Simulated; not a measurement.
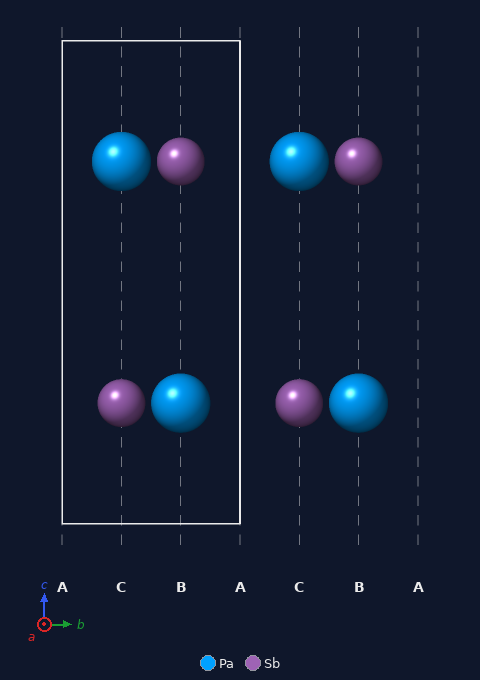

Projection along an edge of the hexagonal mesh, stacking direction c upwards. The dashed lines mark the three columns A (0, 0), B (1/3, 2/3) and C (2/3, 1/3). The sequence starts with the first layer at or above the cell's origin.

PaSb. Coordinates: the geometry relaxed at fixed volume with DFT PBE, scalar-relativistic, plane waves, PAW; the starting structure was generated, so it need not be a known form of this composition.

Q: Give the sequence of layers in one repeat, with element and column.

A: Pa(B)+Sb(C) – Sb(B)+Pa(C) (two layers in 12.37 Å).

Q: How are the Sb layers alone stacked?

A: Sb layers alone: CB, the hexagonal type.

Q: Which positions between or in the Sb layers do the other atoms fill?

A: Pa: two in-plane triangular sites, counted in one hexagonal cell. Two of the two gaps between Sb layers are empty, 6.19 Å wide.

Cost: the PBE fixed-volume relaxation behind this (4 atoms in its input) took 1.9 min on 2 threads of Intel Xeon Platinum 8259CL (Skylake/Cascade Lake). The host was shared with other jobs. The program was a development build.
